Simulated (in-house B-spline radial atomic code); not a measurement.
The uranium ion U⁹⁺ in the configuration [Xe] 4f14 5d10 6s2 6p3 (open shells shared over both j by 2j + 1). Level of theory: Dirac-Hartree-Fock, average of configuration, Fermi nucleus, basis-set limit. Computed with an in-house B-spline radial code.

Wanted: the number of electrons inside radius r (solid) and the radial density 4πr²ρ (dashed).

The count levels off at 83 electrons. Half of them lie within 0.306 bohr, 90 % within 1.00 bohr and 99 % within 1.92 bohr. The radial density has minima at 0.018, 0.074 and 0.21 bohr, where the count stands at 2.1, 10.8 and 30.3; these part the shells that the density resolves.

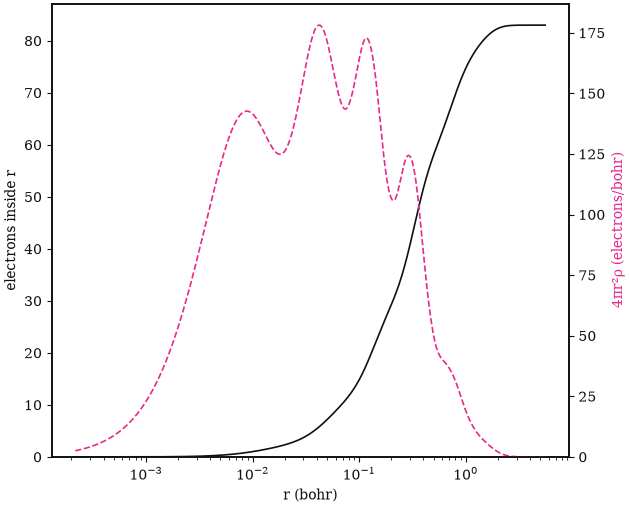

Time and hardware: the run behind this took 1.1 s of wall time on one thread (processor not recorded).
